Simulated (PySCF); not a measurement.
# Run report: TlI2 (charge +1), single-point calculation

System: TlI2, charge +1.
Method: RKS B3LYP, Tl def2-SVP with ECP60, I def2-SVP with ECP28; non-relativistic Hamiltonian with a scalar-relativistic core potential; density fitting (PySCF 2.14.0).

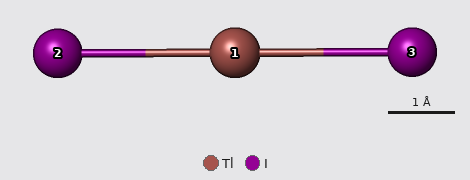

*The structure as given in the input (ball-and-stick view, seen on its broad side; atoms are numbered from 1 in the order of the input). Sticks mark near contacts.*

### Input file
```python
mol = gto.M(atom='''
Tl     0.00000     0.00000     0.00000
I      0.00000     0.00000     2.74350
I      0.00000     0.00000    -2.74350''',
    basis={'Tl': 'def2-SVP', 'I': 'def2-SVP'},
    ecp={'Tl': 'def2-SVP', 'I': 'def2-SVP'},
    charge=1, spin=0)
mf = dft.RKS(mol, xc='B3LYP')
mf.grids.atom_grid = (50, 194)  # f atoms: at least (60, 302), unpruned
mf = mf.density_fit()  # Tl def2-universal-JKFIT, I def2-universal-JKFIT
mf.conv_tol = 1e-08; mf.max_cycle = 55
mf.kernel(dm0)
```

The script is an equivalent of the set-up of the self-consistent field. The run itself was carried out by a driver, which started from the orbitals of the step before it where there was one and computed the further properties.

Run as:
```bash
OMP_NUM_THREADS=2 python <driver script>
```

### Log
```
init E= -768.017630717523
  HOMO = -0.462532578526634  LUMO = -0.387124966109679  gap/eV = 2.05195
cycle= 1 E= -767.940469183577  delta_E= 0.0772  |g|= 0.197  |ddm|= 2.13
  HOMO = -0.455789275300635  LUMO = -0.356735950045413  gap/eV = 2.69538
cycle= 2 E= -767.938047034136  delta_E= 0.00242  |g|= 0.208  |ddm|= 0.594
  HOMO = -0.456116659062021  LUMO = -0.363120834752129  gap/eV = 2.53055
cycle= 3 E= -767.954624040963  delta_E= -0.0166  |g|= 0.0537  |ddm|= 0.384
  HOMO = -0.459288772632014  LUMO = -0.362865023140245  gap/eV = 2.62382
cycle= 4 E= -767.95568219623  delta_E= -0.00106  |g|= 0.00442  |ddm|= 0.107
  HOMO = -0.458609857057384  LUMO = -0.361771050438539  gap/eV = 2.63512
cycle= 5 E= -767.955687521131  delta_E= -5.32e-06  |g|= 0.00135  |ddm|= 0.00917
  HOMO = -0.458745972351399  LUMO = -0.361923582734124  gap/eV = 2.63467
cycle= 6 E= -767.955687957816  delta_E= -4.37e-07  |g|= 0.000195  |ddm|= 0.00222
  HOMO = -0.458732303163788  LUMO = -0.361920088878416  gap/eV = 2.63439
cycle= 7 E= -767.955687975835  delta_E= -1.8e-08  |g|= 3.24e-05  |ddm|= 0.000416
  HOMO = -0.458735691939875  LUMO = -0.361921046609279  gap/eV = 2.63446
cycle= 8 E= -767.955687976359  delta_E= -5.24e-10  |g|= 2.71e-06  |ddm|= 8.53e-05
  HOMO = -0.458734769712786  LUMO = -0.361920242225785  gap/eV = 2.63446
```

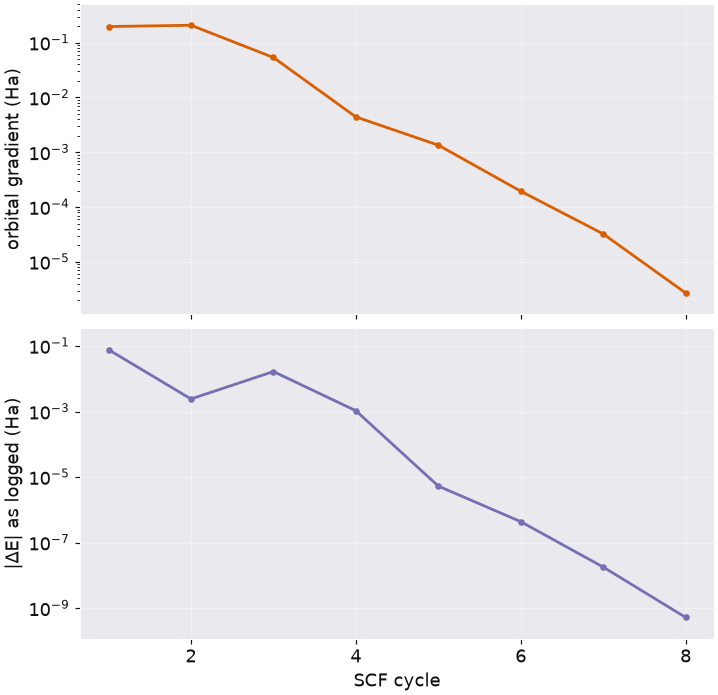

*Convergence of the self-consistent field: orbital gradient and size of the energy change against the SCF cycle.*

The residual falls almost steadily, with no more than small rises.

```
Extra cycle  E= -767.955687976359  delta_E= -4.55e-13  |g|= 2.85e-06  |ddm|= 1.04e-05
converged SCF energy = -767.955687976359
```

### Results in brief

- outcome: converged
- total energy: −767.955688 hartree
- HOMO: −12.48 eV
- LUMO: −9.85 eV
- hardware: 2 threads of Arm Neoverse V1, 24 GiB of memory available, shared host
- wall time: 1.9 s (CPU time 3.8 s)
- peak memory: 0.3 GiB
